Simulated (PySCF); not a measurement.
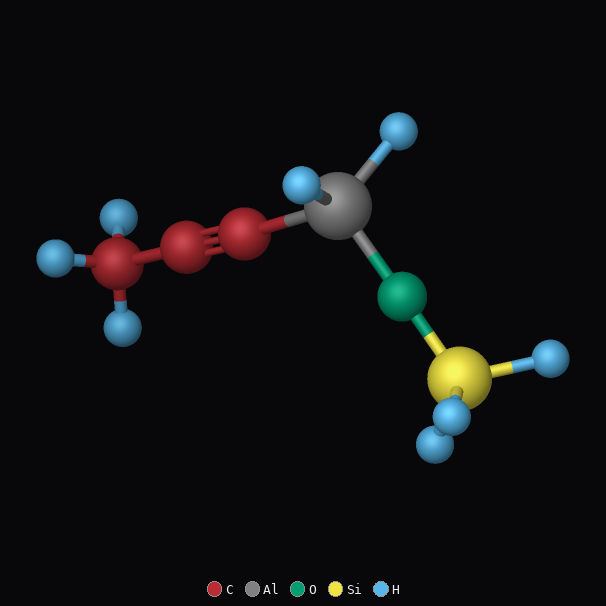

State: charge −1, singlet. Computed geometry: GFN2-xTB optimisation. No frequency run is at hand to confirm it as a minimum. Level of theory: CAM-B3LYP/def2-SVPD, gas phase (PySCF 2.14.0).

Give the mean static polarisability at this level.

Answer. 104.2 bohr³.

Give the HOMO energy (Kohn–Sham orbital) at this level.

Answer. −3.84 eV.

The geometry is semi-empirical. Around Al, Si such bond lengths and angles can be off by a tenth of an ångström or more and by several degrees, and values that hang on the shape move with them.

Time and hardware: the TDDFT CAM-B3LYP/def2-SVPD run behind this (14 atoms in its input) needed 27 s on one thread (processor not recorded).
